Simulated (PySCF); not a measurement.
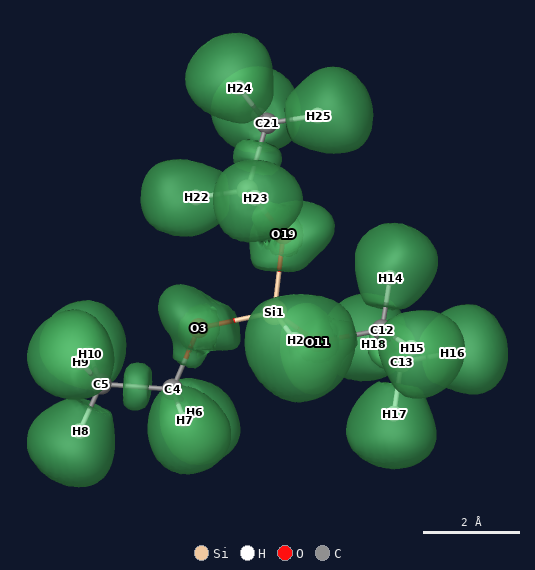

Figure 1: C6H16O3Si (SMILES [H][Si](OCC)(OCC)OCC). Isosurface of the electron localisation function at 0.75 (green), seen at a tilt. Core shells and regions of very low density are left out.

Geometry: PBE0-D3(BJ)/def2-SVP.

Level of theory: PBE0/pcSseg-1, SCF density, gas phase, non-relativistic in PySCF 2.14.0.

| atom | x (Å) | y (Å) | z (Å) |
| --- | --- | --- | --- |
| Si | 0.0179 | 0.0240 | 0.7018 |
| H | 0.1178 | 0.0315 | 2.1890 |
| O | 1.5127 | 0.1839 | 0.0292 |
| C | 2.3581 | 1.3035 | 0.1599 |
| C | 3.6673 | 1.0272 | -0.5395 |
| H | 1.8689 | 2.1935 | -0.2759 |
| H | 2.5386 | 1.5273 | 1.2295 |
| H | 4.3415 | 1.8935 | -0.4623 |
| H | 4.1670 | 0.1546 | -0.0927 |
| H | 3.4933 | 0.8126 | -1.6043 |
| O | -0.9277 | 1.2656 | 0.1794 |
| C | -2.3239 | 1.3711 | 0.3432 |
| C | -2.8223 | 2.5974 | -0.3837 |
| H | -2.8169 | 0.4634 | -0.0493 |
| H | -2.5785 | 1.4381 | 1.4187 |
| H | -3.9116 | 2.7028 | -0.2689 |
| H | -2.3400 | 3.5032 | 0.0132 |
| H | -2.5876 | 2.5282 | -1.4562 |
| O | -0.6406 | -1.3849 | 0.1640 |
| C | -0.0308 | -2.6550 | 0.2072 |
| C | -0.9148 | -3.6597 | -0.4928 |
| H | 0.9609 | -2.6112 | -0.2778 |
| H | 0.1366 | -2.9631 | 1.2573 |
| H | -0.4540 | -4.6589 | -0.4809 |
| H | -1.8961 | -3.7213 | 0.0010 |
| H | -1.0772 | -3.3613 | -1.5391 |

Where are the electrons localised?

The surface consists of three regions between bonded C–C atoms (shared pairs), 16 regions around hydrogen nuclei and three regions on O in which the atom's valence shell and bonds are merged.

Values along some short contacts:
C–O (1.41 Å): the ELF peaks at about 0.90 between the atoms (a shared but strongly polarised pair). C–C (1.51 Å): the ELF peaks at about 0.95 between the atoms; a shared electron pair.

Timing: the PBE0/pcSseg-1 NMR shielding run behind this (26 atoms in its input) took 24 s (wall time) on 2 threads of AMD EPYC 9R45, with a peak memory of 2.4 GiB. The host was shared, so the time is rough.
